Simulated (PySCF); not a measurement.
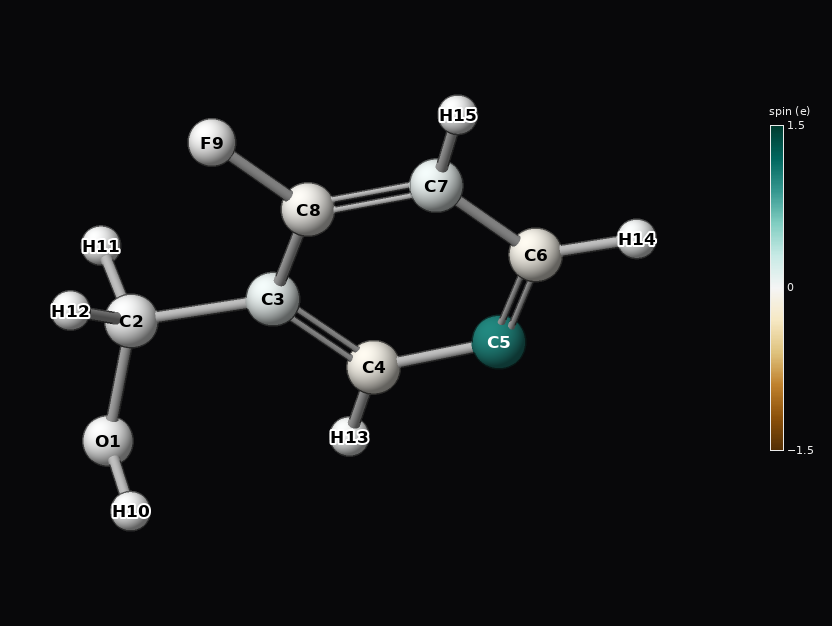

Atoms are coloured by their Mulliken spin populations. State: neutral, doublet. The computed structure is the end point of a GFN2-xTB optimisation. No frequency run is at hand to confirm it as a minimum. Properties computed with UKS B3LYP, pcH-1 on C F H O, non-relativistic (PySCF 2.14.0).

List the Mulliken spin populations.

```json
{"atom": "O1", "value (e)": "0.00"}
{"atom": "C2", "value (e)": "0.00"}
{"atom": "C3", "value (e)": "0.06"}
{"atom": "C4", "value (e)": "−0.08"}
{"atom": "C5", "value (e)": "1.01"}
{"atom": "C6", "value (e)": "−0.08"}
{"atom": "C7", "value (e)": "0.06"}
{"atom": "C8", "value (e)": "−0.04"}
{"atom": "F9", "value (e)": "0.00"}
{"atom": "H10", "value (e)": "0.00"}
{"atom": "H11", "value (e)": "0.00"}
{"atom": "H12", "value (e)": "0.00"}
{"atom": "H13", "value (e)": "0.02"}
{"atom": "H14", "value (e)": "0.02"}
{"atom": "H15", "value (e)": "0.01"}
```

Mulliken values depend strongly on the basis set.

Run time: the PySCF run behind this (15 atoms in its input) took 87 s on one thread of Arm Neoverse V1, with a peak memory of 0.97 GiB. The host was shared with other jobs.
